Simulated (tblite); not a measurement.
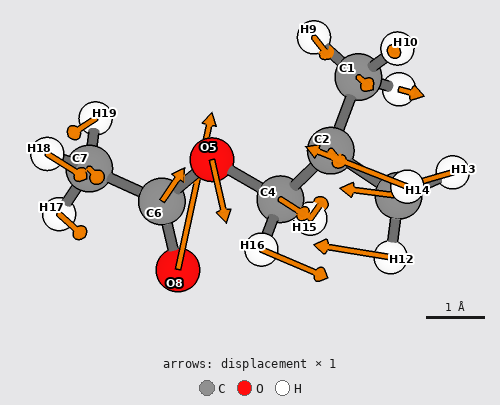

This is a relaxation of C$_{6}$H$_{11}$O$_{2}$ (multiplicity 2). The starting structure is drawn; orange arrows show the displacements, at their true length. The two geometries are superimposed by the best rigid fit.

A ball-and-stick model, seen at a tilt.

All numbers below come from GFN2-xTB geometry optimisation, gas phase in tblite 0.8.0. 

**Atoms of which element are displaced furthest, and by how much?**

Oxygen: up to 2.82 Å, against 1.93 Å for hydrogen.

**Describe the change and its energy.**

The energy falls by 98.6 kJ/mol in 199 geometry steps. The atom that moves furthest after the best rigid fit is an O atom (2.82 Å). Largest moves by element: O 2.82 Å, H 1.93 Å, C 1.09 Å. Near-neighbour distances that change, for instance: C–O 1.407 → 1.330 Å, C–O 1.265 → 1.203 Å, C–H 1.142 → 1.087 Å, C–C 1.474 → 1.509 Å. Bond angles that change, for instance: O–C–C 122.1° → 110.6°, C–C–C 109.1° → 120.6°, C–C–C 110.8° → 119.6°. Among other motions, groups turn about C–C by about 125°, C–O by about 100°.

Run time: the GFN2-xTB geometry optimisation behind this (19 atoms in its input) needed 1.3 s of wall time on one thread of Arm Neoverse V1, with a peak memory of 0.18 GiB. The host was shared with other jobs.
